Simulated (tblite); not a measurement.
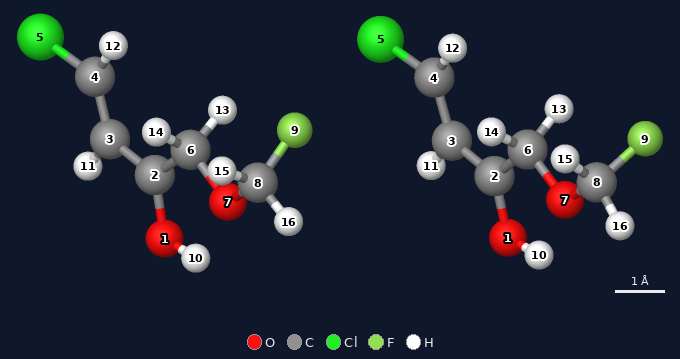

Two geometries of C5H7ClFO2 (multiplicity 2), drawn at one scale. One is the start of a relaxation, the other its converged end. The picture is a ball-and-stick view, seen from a free direction.

Computed with tblite, GFN2-xTB geometry optimisation, gas phase. 

Question: Which geometry has the lower energy?

Answer: The right one is the relaxed one. Over 65 geometry steps the energy falls by 4.59 kcal/mol. F9 moves most after the best rigid fit: 0.28 Å. Largest moves by element: F 0.28 Å, H 0.26 Å, O 0.08 Å, C 0.06 Å, Cl 0.06 Å. Near-neighbour distances that change, for instance: O7–C8 1.427 → 1.365 Å, C2–C3 1.429 → 1.379 Å, C3–C4 1.335 → 1.373 Å, C8–F9 1.348 → 1.374 Å. Bond angles that change, for instance: C6–O7–C8 110.8° → 114.6°, F9–C8–H15 109.6° → 105.9°, Cl5–C4–H12 111.5° → 114.6°. The run took 0.4 s on 1 thread of Arm Neoverse V2, on a shared host.
